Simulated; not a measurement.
## Zr₃H: single-point calculation

The run: single-point calculation of Zr₃H (8 atoms in the cell). Method and program: DFT, PBE, plane waves, PAW, no spin polarisation.

The structure was made by a generator, so it may or may not be a known phase.

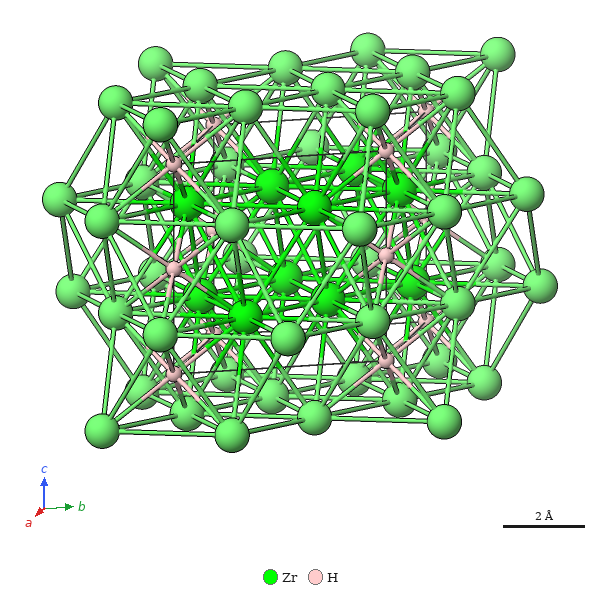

The input geometry (ball-and-stick view of the cell of the calculation, seen slightly off an axis; neighbours outside the cell are drawn fainter). An atom can appear more than once, as a periodic image.

**Input file**
```yaml
crystal:
  lattice:
    - [5.5942924372, 0.0, 0.0]
    - [-2.7971462186, 4.8447993669, 0.0]
    - [0.0, 0.0, 5.2897259069]
  atoms:
    - { symbol: Zr, position: [0.3375806843, 0.0, 0.25] }
    - { symbol: Zr, position: [0.3375806843, 0.3375806843, 0.75] }
    - { symbol: Zr, position: [0.0, 0.3375806843, 0.25] }
    - { symbol: Zr, position: [0.6624193157, 0.0, 0.75] }
    - { symbol: Zr, position: [0.6624193157, 0.6624193157, 0.25] }
    - { symbol: Zr, position: [0.0, 0.6624193157, 0.75] }
    - { symbol: H, position: [0.0, 0.0, 0.0] }
    - { symbol: H, position: [0.0, 0.0, 0.5] }
basis:
  ecutwfc: 420
kpoints:
  mp_grid: { grid: [12, 12, 8] }
hamiltonian:
  xc: pbe
scf:
  occupations: { method: fermi_dirac, width: 0.15 }
  lower_state_search: light
  algorithm: density_mixing
output:
  forces: true
  eigenvalues: true
  stress: true
```

Run as:
```bash
dft run input.yaml --threads 1 --pin off --max-ram 2560MiB --backend cpu --events-out ev --progress --plain --runs-dir out
```

**What the program printed**
```
band count auto-derived: 47 (N_el = 74.0; filled up to band 37; 45 by the electrons, moments and atoms)
Engine: dft, x86_64-unknown-linux-gnu
Pseudopotentials: kind: paw
Pseudopotential: Zr, paw, valence charge 12, recommended cutoff 420 eV (normal), Zr.paw
Pseudopotential: H, paw, valence charge 1, recommended cutoff 420 eV (normal), H.paw
Functional definition: PBE
  parameter kappa = 0.804
  parameter beta = 0.06672455060314922
  exchange = pbe_x(kappa = kappa, mu = beta*pi^2/3)
  correlation = pbe_c(beta = beta)
Crystal: 8 atoms, lattice volume = 143.369 Å³
Basis set: ecut = 420 eV, 2801 PW (Γ), exchange–correlation on 80×80×72 points (8 copies of the dense FFT grid, shifted against one another)
Bands: 47, of which v1, the nominal top of the filled ones, is band 37 counted from 1 (36 counted from 0)
Symmetry: 24 space group operations
Space group: P63/mcm (ITA 193), of the structure as read, at distance tolerance 5.2e-5 Å
k-points: 95 of 1152
Non-local potential: Zr, projectors of the file, l = 0: 3, l = 1: 2, l = 2: 2, l = 3: 2
Non-local potential: H, projectors of the file, l = 0: 2, l = 1: 1
PAW form: soft (Blöchl's): semilocal exchange-correlation on the pseudo side does not see the compensation charge
PAW one-centre angular grid: Zr, 590 points (default); XC on 64 Gauss nodes
PAW one-centre angular grid: H, 110 points (default); XC on 64 Gauss nodes
Initial density: superposition of atomic densities (neutral atoms: chi_scale 0, normalization atom), corrected by the library's trained network
Initial wavefunctions: pseudopotential atomic-orbital guess
Functional: x = pbe(κ = 0.804, μ = 0.2195149727645171), c = pbe(β = 0.06672455060314922)
SCF iter   1: F=—  HF=-25135.932258 eV  |F-HF|=—  |Δ(HF+E_count)|=         —  Δρ=3.99e-3  dr2=3.80e-2  ethr=1.77e-3  ⟨swp⟩=5.7  Hψ=16909  notcnv=0
preconditioner: auto → Kerker (q_TF=auto, 2.444 Å⁻¹)  [metal: Δε(μ)=0.008 eV  Ē_g=3.361 eV  σ=0.150 eV  W_gap=0.01  n_scr=28 (ndim 8)  ℏωp=15.8 eV  f_vac=0.000  D(μ)=8.67/eV (n_scr^D=82)]
SCF iter   2: F=—  HF=-25135.926677 eV  |F-HF|=—  |Δ(HF+E_count)|=   5.58e-3  Δρ=2.32e-3  dr2=1.39e-2  ethr=5.13e-5  ⟨swp⟩=1.4  Hψ=5265  notcnv=0
SCF iter   3: F=—  HF=-25135.924164 eV  |F-HF|=—  |Δ(HF+E_count)|=   2.51e-3  Δρ=3.06e-4  dr2=1.33e-4  ethr=1.88e-5  ⟨swp⟩=2.0  Hψ=5740  notcnv=0
SCF iter   4: F=—  HF=-25135.924145 eV  |F-HF|=—  |Δ(HF+E_count)|=   1.97e-5  Δρ=8.21e-5  dr2=6.48e-6  ethr=1.80e-7  ⟨swp⟩=2.1  Hψ=8505  notcnv=0
SCF iter   5: F=—  HF=-25135.924206 eV  |F-HF|=—  |Δ(HF+E_count)|=   6.18e-5  Δρ=1.29e-5  dr2=1.33e-7  ethr=8.76e-9  ⟨swp⟩=2.5  Hψ=7018  notcnv=0
SCF iter   6: F=-25135.924207 eV  HF=-25135.924207 eV  |F-HF|=1.41e-9  |Δ(HF+E_count)|=   7.60e-8  Δρ=2.00e-6  dr2=3.71e-9  ethr=1.35e-10  ⟨swp⟩=5.1  Hψ=13951  notcnv=0
SCF 1 converged in 6 iterations: F = -25135.924207 eV  dr2 = 3.71e-9
  greatest PAW one-centre occupation: 0.996 electrons in one spin orbital (limit 2), on the Zr atom at site 5 (counted from 0), in its partial waves of l = 0
SCF converged after 6 iterations
Free energy (F): -25135.924207 eV
Harris-Foulkes:  -25135.924207 eV  (|F-HF|=1.41e-9)
Internal energy: -25135.285236 eV  (E = F + TS)
E sigma→0 (E₀):  -25135.604721 eV
Entropy (-TS):   -0.638970 eV (-79.871 meV/atom)
Fermi energy:    13.840553 eV
--- Per-component energies (eV) ---
  E_band       = -581.234432
  E_kinetic    = 2024.785592
  E_local      = -3759.753409  (includes V_loc(G=0)·N_el)
  E_nonlocal   = 484.799621
  E_hartree    = 1160.991050
  E_xc         = -987.886520
  E_vxc        = -1168.845466  (∫ρ·V_xc dr)
  E_paw        = -17725.530019  (= ΣΔE_a)
  E_vpaw       = -484.200757  (= ΣTr[D̂ρ^β])
  E_aug_tail   = -0.002094  (compensation charges beyond the density's cutoff)
  E_ewald      = -6332.689457
  E_smearing   = -0.638970  (= −TS)
  E_closure    = -0.000000  (closes the sum)
  Σ components = -25135.924207   (vs F -25135.924207, Δ=0.00e0)
--- Forces (eV/Å), atoms counted from 1 ---
  atom   1  Zr    -0.00008709     0.00000000     0.00000000
  atom   2  Zr    -0.00004355    -0.00007543    -0.00000000
  atom   3  Zr     0.00004355    -0.00007543     0.00000000
  atom   4  Zr     0.00008709     0.00000000    -0.00000000
  atom   5  Zr     0.00004355     0.00007543     0.00000000
  atom   6  Zr    -0.00004355     0.00007543    -0.00000000
  atom   7  H      0.00000000     0.00000000     0.00000000
  atom   8  H      0.00000000     0.00000000     0.00000000
  max |Σ_I F_I| component: 1.85e-17 eV/Å
--- Stress (GPa, compression-positive) ---
       -0.001088       0.000000       0.000000
        0.000000      -0.001088      -0.000000
        0.000000      -0.000000       0.002369
  P = ⅓ Tr σ = 0.0001 GPa (0.001 kbar)
--- Band table (eV; the first three rows and the last of 95) ---
  k-point 0: bands = ["-34.9625", "-34.8358", "-34.8050", "-34.8050", "-34.7996", "-34.7996", "-13.4322", "-13.2304", "-13.1846", "-13.0690", "-13.0690", "-13.0634", "-13.0634", "-12.9369", "-12.9199", "-12.8840", "-12.8840", "-12.8505", "-12.8505", "-12.6317", "-12.6317", "-12.5324", "-12.5204", "-12.5204", "6.2845", "8.2415", "10.4285", "10.7227", "11.8579", "12.4847", "12.4847", "12.5685", "12.5685", "12.8736", "13.7295", "13.7295", "13.8643", "14.1269", "14.1269", "14.5951", "14.6301", "14.6301", "14.9890", "15.3149", "15.3149", "15.5419", "16.1053"]
  k-point 1: bands = ["-34.9578", "-34.8407", "-34.8048", "-34.8048", "-34.7998", "-34.7998", "-13.4001", "-13.2196", "-13.1748", "-13.1095", "-13.1095", "-13.1008", "-13.1008", "-12.9484", "-12.9302", "-12.8405", "-12.8405", "-12.8133", "-12.8133", "-12.6274", "-12.6274", "-12.5690", "-12.5246", "-12.5246", "6.3714", "8.1891", "10.4699", "10.7621", "11.9317", "12.4649", "12.4649", "12.5370", "12.5370", "12.8766", "13.7160", "13.7160", "13.7854", "14.0670", "14.0670", "14.5030", "14.5869", "14.5869", "14.9870", "15.2312", "15.2312", "15.5258", "16.2678"]
  k-point 2: bands = ["-34.9442", "-34.8546", "-34.8042", "-34.8042", "-34.8003", "-34.8003", "-13.3076", "-13.1886", "-13.1741", "-13.1741", "-13.1652", "-13.1652", "-13.1468", "-12.9811", "-12.9597", "-12.7683", "-12.7683", "-12.7500", "-12.7500", "-12.6720", "-12.6149", "-12.6149", "-12.5366", "-12.5366", "6.6163", "8.0255", "10.5852", "10.8540", "12.1350", "12.4130", "12.4130", "12.4581", "12.4581", "12.8715", "13.6193", "13.6986", "13.6986", "13.9408", "13.9408", "14.2501", "14.5239", "14.5239", "15.0133", "15.0299", "15.0299", "15.5048", "16.6731"]
  k-point 94: bands = ["-34.8367", "-34.8367", "-34.8367", "-34.8367", "-34.8314", "-34.8314", "-13.2720", "-13.2720", "-13.2288", "-13.2288", "-13.2288", "-13.2288", "-12.7707", "-12.7707", "-12.7707", "-12.7707", "-12.7685", "-12.7685", "-12.7117", "-12.7117", "-12.7117", "-12.7117", "-12.6724", "-12.6724", "7.4750", "7.4750", "11.0891", "11.0891", "11.0891", "11.0891", "12.8176", "12.8176", "12.9185", "12.9185", "12.9185", "12.9185", "13.8568", "13.8568", "14.4618", "14.4618", "14.4618", "14.4618", "15.9047", "15.9047", "15.9047", "15.9047", "16.0249"]
```

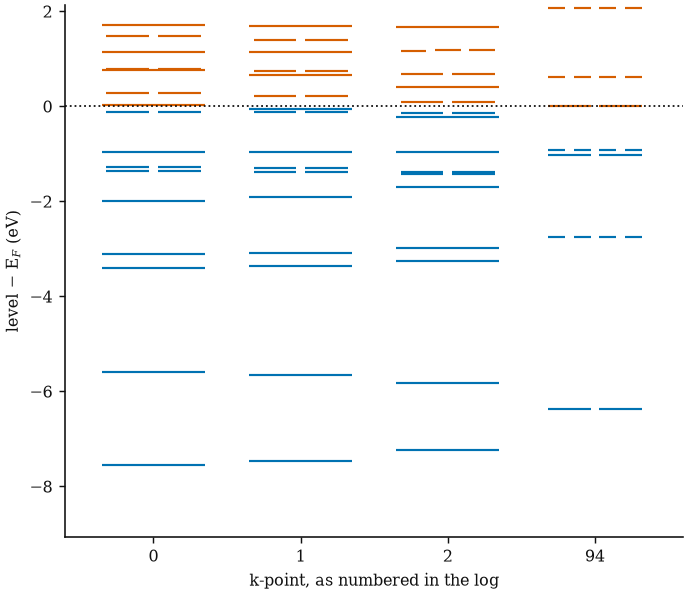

Kohn–Sham levels near the Fermi level (dotted) at the few k-points that the log prints; levels within 0.02 eV of each other stand side by side. The system is metallic on the full mesh.

**Results in brief**

```tsv
quantity	value
outcome	converged
space group (tolerance 0.01 Å)	P6₃/mcm (193)
electrons treated	74
free energy	−25135.9242 eV
Fermi energy	13.841 eV
gap on the k-point mesh	none (metallic)
pressure	0.00 GPa
largest force (length of the vector)	under 0.001 eV/Å
hardware	1 thread of Intel Xeon @ 2.50GHz (Skylake/Cascade Lake), 189 GiB of memory available, shared host
wall time	54 s
peak memory	0.71 GiB
```

**Notes**

Settings chosen away from the usual ones: scf.lower_state_search set to light; scf.algorithm set to density_mixing.
